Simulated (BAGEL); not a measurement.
# singlet [BSiH2Cl2]+: levels of theory compared

We compute a comparison of 5 runs (HF/3-21G, B3LYP/6-31G*, B3LYP/cc-pVDZ, PBE0/cc-pVDZ, RI-MP2/cc-pVDZ) of singlet [BSiH2Cl2]+. 

Program for the calculation: BAGEL 1.2.2.

**1. The structure to begin with**

[BSiH2Cl2]+ has 6 atoms, charge +1, and is taken as a singlet. As SMILES of the parent species, `[SiH2]B(Cl)Cl`. Geometry: relaxed at GFN2-xTB. That shape belongs to the parent species and isn't relaxed for this state.

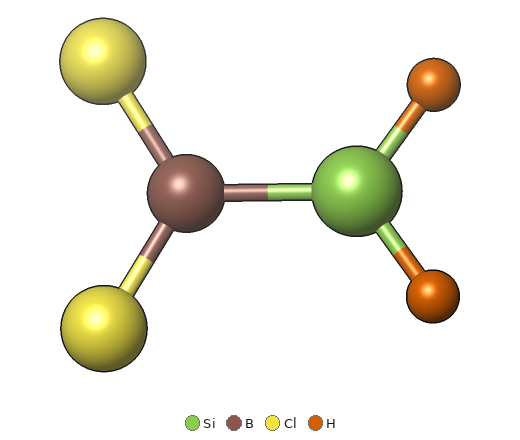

The structure, seen from a chosen angle (silicon green, boron brown, chlorine yellow, hydrogen orange).

**2. The energy at HF/3-21G (density fitting with qzvpp-jkfit) (run 1)**

calc.json reads:

```json
{ "bagel": [

{
  "title": "molecule",
  "basis": "3-21g",
  "df_basis": "qzvpp-jkfit",
  "angstrom": true,
  "geometry": [
    { "atom": "Si", "xyz": [   -0.277600,    0.899120,   -0.240490 ] },
    { "atom": "B", "xyz": [    0.260960,   -0.855210,    0.234790 ] },
    { "atom": "Cl", "xyz": [    0.075530,   -1.470010,    1.870910 ] },
    { "atom": "Cl", "xyz": [    0.980940,   -1.942080,   -0.950460 ] },
    { "atom": "H", "xyz": [   -0.162710,    1.486720,   -1.572240 ] },
    { "atom": "H", "xyz": [   -0.877120,    1.881470,    0.657500 ] }
  ]
},
{ "title": "hf", "charge": 1 },
{ "title": "print", "file": "orbitals.molden", "orbitals": true }

]}
```

On the command line:

```console
$ BAGEL_NUM_THREADS=1 BAGEL calc.json > calc.out
```

The log of the run:

```text
* using 1 threads per process

  ===============================================================
  ===============================================================

  *** Geometry ***

  { "atom" : "Si", "xyz" : [     -0.524588,      1.699091,     -0.454460 ] },
  { "atom" : "B", "xyz" : [      0.493143,     -1.616113,      0.443689 ] },
  { "atom" : "Cl", "xyz" : [      0.142731,     -2.777916,      3.535508 ] },
  { "atom" : "Cl", "xyz" : [      1.853708,     -3.669999,     -1.796109 ] },
  { "atom" : "H", "xyz" : [     -0.307477,      2.809494,     -2.971103 ] },
  { "atom" : "H", "xyz" : [     -1.657517,      3.555463,      1.242495 ] },

  Number of auxiliary basis functions:      495

  Since a DF basis is specified, we compute 2- and 3-index integrals:
    o Being stored without compression. Storage requirement is 0.011 GB

  Number of basis functions:       52
  Number of electrons      :       55

    * METHOD: MOLECULE                             0.18

  *** RHF ***

  === Nuclear Repulsion ===
   221.5756992508

      * DIIS with orbital gradients will be used.

  === RHF iteration (3-21g) ===
      0      -1227.28325250          0.01595924           0.04
      1      -1227.38906555          0.00899293           0.04
      2      -1227.41576882          0.00121924           0.04
      3      -1227.41670939          0.00018919           0.04
      4      -1227.41674125          0.00005570           0.04
      5      -1227.41674466          0.00001773           0.04
      6      -1227.41674500          0.00000368           0.04
      7      -1227.41674501          0.00000076           0.04
      8      -1227.41674501          0.00000024           0.04
      9      -1227.41674501          0.00000007           0.04
     10      -1227.41674501          0.00000003           0.04
     11      -1227.41674501          0.00000001           0.04
    * SCF iteration converged.

    * Permanent dipole moment:
           (    0.934070,    -3.011904,     0.799792) a.u.

    * METHOD: HF                                   0.59

    * METHOD: PRINT                                0.01

  ===============================================================
```

Run time: 0.91 s. Hardware: 1 thread of Arm Neoverse V1, shared host.

**3. A single-point energy at B3LYP/6-31G(d) (density fitting with qzvpp-jkfit, spherical functions) (run 2)**

dft.json reads:

```json
{ "bagel": [

{
  "title": "molecule",
  "basis": "6-31gs.json",
  "df_basis": "qzvpp-jkfit",
  "angstrom": "true",
  "geometry": [
    { "atom": "Si", "xyz": [      -0.277600,       0.899120,      -0.240490 ] },
    { "atom": "B", "xyz": [       0.260960,      -0.855210,       0.234790 ] },
    { "atom": "Cl", "xyz": [       0.075530,      -1.470010,       1.870910 ] },
    { "atom": "Cl", "xyz": [       0.980940,      -1.942080,      -0.950460 ] },
    { "atom": "H", "xyz": [      -0.162710,       1.486720,      -1.572240 ] },
    { "atom": "H", "xyz": [      -0.877120,       1.881470,       0.657500 ] }
  ]
},

{
  "title": "ks",
  "xc_func": "b3lyp",
  "charge": 1
},

{
  "title": "print",
  "file": "orbitals.molden",
  "orbitals": "true"
}

]}
```

The basis set 6-31G* is read from a file made from the Basis Set Exchange's data (not shown).

On the command line:

```console
$ BAGEL_NUM_THREADS=1 BAGEL dft.json > dft.out
```

The log of the run:

```text
* using 1 threads per process

  ===============================================================
  ===============================================================

  *** Geometry ***

  { "atom" : "Si", "xyz" : [     -0.524588,      1.699091,     -0.454460 ] },
  { "atom" : "B", "xyz" : [      0.493143,     -1.616113,      0.443689 ] },
  { "atom" : "Cl", "xyz" : [      0.142731,     -2.777916,      3.535508 ] },
  { "atom" : "Cl", "xyz" : [      1.853708,     -3.669999,     -1.796109 ] },
  { "atom" : "H", "xyz" : [     -0.307477,      2.809494,     -2.971103 ] },
  { "atom" : "H", "xyz" : [     -1.657517,      3.555463,      1.242495 ] },

  Number of auxiliary basis functions:      495

  Since a DF basis is specified, we compute 2- and 3-index integrals:
    o Being stored without compression. Storage requirement is 0.021 GB

  Number of basis functions:       72
  Number of electrons      :       55

    * METHOD: MOLECULE                             0.24

  *** Kohn-Sham DFT ***

    * Removing 10311 points whose weight is below 1.00e-10
    * Grid points: 79125

  === Nuclear Repulsion ===
   221.5756992508

       - DIIS with orbital gradients will be used.

  === KS iteration (b3lyp / 6-31gs.json) ===
      0      -1216.17195992          0.12936730           0.26
      1      -1176.45293619          0.11258422           0.25
      2      -1099.48397672          0.14035294           0.25
      3      -1227.75066386          0.08054789           0.26
      4      -1231.88615441          0.06769077           0.25
      5      -1235.07217956          0.02665014           0.25
      6      -1235.56134408          0.01259057           0.26
      7      -1235.59981014          0.00792277           0.26
      8      -1235.64720239          0.00251675           0.27
      9      -1235.65293762          0.00053276           0.26
     10      -1235.65311593          0.00008724           0.27
     11      -1235.65311900          0.00003638           0.26
     12      -1235.65311985          0.00001338           0.26
     13      -1235.65311994          0.00000263           0.27
     14      -1235.65311994          0.00000111           0.26
     15      -1235.65311994          0.00000069           0.26
     16      -1235.65311994          0.00000012           0.26
     17      -1235.65311994          0.00000003           0.27
     18      -1235.65311994          0.00000004           0.27
     19      -1235.65311994          0.00000001           0.28
    * SCF iteration converged.

    * Permanent dipole moment:
           (    0.729968,    -2.355155,     0.625385) a.u.

    * METHOD: KS                                   5.56

    * METHOD: PRINT                                0.01

  ===============================================================
```

Run time: 6 s. Hardware: 1 thread of Arm Neoverse V1, shared host; peak memory 0.32 GiB.

Runs 3 to 4 aren't shown in full; the table further down has their settings and results.

**4. The energy at RI-MP2/cc-pVDZ (density fitting with qzvpp-jkfit) (run 5)**

input.json reads:

```json
{ "bagel" : [

{
  "title" : "molecule",
  "basis" : "cc-pvdz.json",
  "df_basis" : "qzvpp-jkfit",
  "angstrom" : "true",
  "geometry" : [
    { "atom" : "Si", "xyz" : [   -0.277600,    0.899120,   -0.240490 ] },
    { "atom" : "B", "xyz" : [    0.260960,   -0.855210,    0.234790 ] },
    { "atom" : "Cl", "xyz" : [    0.075530,   -1.470010,    1.870910 ] },
    { "atom" : "Cl", "xyz" : [    0.980940,   -1.942080,   -0.950460 ] },
    { "atom" : "H", "xyz" : [   -0.162710,    1.486720,   -1.572240 ] },
    { "atom" : "H", "xyz" : [   -0.877120,    1.881470,    0.657500 ] }
  ]
},
{ "title" : "hf", "charge" : 1 },
{ "title" : "mp2", "charge" : 1, "ncore" : 16 }

]}
```

The basis set cc-pVDZ is read from a file made from the Basis Set Exchange's data (not shown).

On the command line:

```console
$ BAGEL_NUM_THREADS=1 BAGEL input.json > input.out
```

The log of the run:

```text
* using 1 threads per process

  ===============================================================
  ===============================================================

  *** Geometry ***

  { "atom" : "Si", "xyz" : [     -0.524588,      1.699091,     -0.454460 ] },
  { "atom" : "B", "xyz" : [      0.493143,     -1.616113,      0.443689 ] },
  { "atom" : "Cl", "xyz" : [      0.142731,     -2.777916,      3.535508 ] },
  { "atom" : "Cl", "xyz" : [      1.853708,     -3.669999,     -1.796109 ] },
  { "atom" : "H", "xyz" : [     -0.307477,      2.809494,     -2.971103 ] },
  { "atom" : "H", "xyz" : [     -1.657517,      3.555463,      1.242495 ] },

  Number of auxiliary basis functions:      495

  Since a DF basis is specified, we compute 2- and 3-index integrals:
    o Being stored without compression. Storage requirement is 0.024 GB

  Number of basis functions:       78
  Number of electrons      :       55

    * METHOD: MOLECULE                             0.23

  *** RHF ***

  === Nuclear Repulsion ===
   221.5756992508

      * DIIS with orbital gradients will be used.

  === RHF iteration (cc-pvdz.json) ===
      0      -1233.45287385          0.00857148           0.07
      1      -1233.52321555          0.00427298           0.06
      2      -1233.53490953          0.00123488           0.07
      3      -1233.53633465          0.00022108           0.07
      4      -1233.53638174          0.00006249           0.06
      5      -1233.53638688          0.00001980           0.06
      6      -1233.53638751          0.00000496           0.06
      7      -1233.53638755          0.00000164           0.06
      8      -1233.53638755          0.00000049           0.06
      9      -1233.53638755          0.00000011           0.06
     10      -1233.53638755          0.00000005           0.06
     11      -1233.53638755          0.00000001           0.06
     12      -1233.53638755          0.00000000           0.06
    * SCF iteration converged.

    * Permanent dipole moment:
           (    0.845836,    -2.726197,     0.722964) a.u.

    * METHOD: HF                                   0.99

  *** RHF ***

  === Nuclear Repulsion ===
   221.5756992508

      * DIIS with orbital gradients will be used.

  === RHF iteration (cc-pvdz.json) ===
      0      -1233.53638755          0.00000000           0.06
    * SCF iteration converged.

    * Permanent dipole moment:
           (    0.845836,    -2.726198,     0.722964) a.u.

  === DF-MP2 calculation ===

    * freezing 16 orbitals
    * 3-index integral transformation done
    * assembly done

      MP2 correlation energy:   -0.4271242631      0.02

      MP2 total energy:       -1233.9635118174

    * METHOD: MP2                                  0.16

  ===============================================================
```

Wall time 1.5 s (1 thread of Arm Neoverse V1, shared host); peak memory 0.12 GiB.

**5. The series**

```tsv
run	level	frozen core orbitals	energy (Eh)	HOMO energy (eV)	LUMO energy (eV)	HOMO–LUMO gap (eV)	wall time
1	HF/3-21G (density fitting with qzvpp-jkfit)	–	-1227.416745	-17.48	-7.59	9.90	0.91 s
2	B3LYP/6-31G* (density fitting with qzvpp-jkfit, spherical functions)	–	-1235.653120	-13.74	-10.53	3.21	6 s
3	B3LYP/cc-pVDZ (density fitting with qzvpp-jkfit)	–	-1235.723380	-13.70	-10.50	3.20	7.2 s
4	PBE0/cc-pVDZ (density fitting with qzvpp-jkfit)	–	-1235.213417	-14.03	-10.35	3.67	6.6 s
5	RI-MP2/cc-pVDZ (density fitting with qzvpp-jkfit)	16	-1233.963512	–	–	–	1.5 s
```

**6. Results**

| quantity | value |
| --- | --- |
| run 5: total energy | -1233.96351 Eh |
| run 5: correlation energy (16 core orbitals frozen) | -427.1 mEh |

In words: Over runs 1, 2, 3, 4 the HOMO–LUMO gap runs from 3.20 eV (B3LYP/cc-pVDZ) to 9.90 eV (HF/3-21G). The two ends differ in method and basis. Totals of different functionals can't be ranked against each other. All runs together took 22 s, the longest 7.2 s.
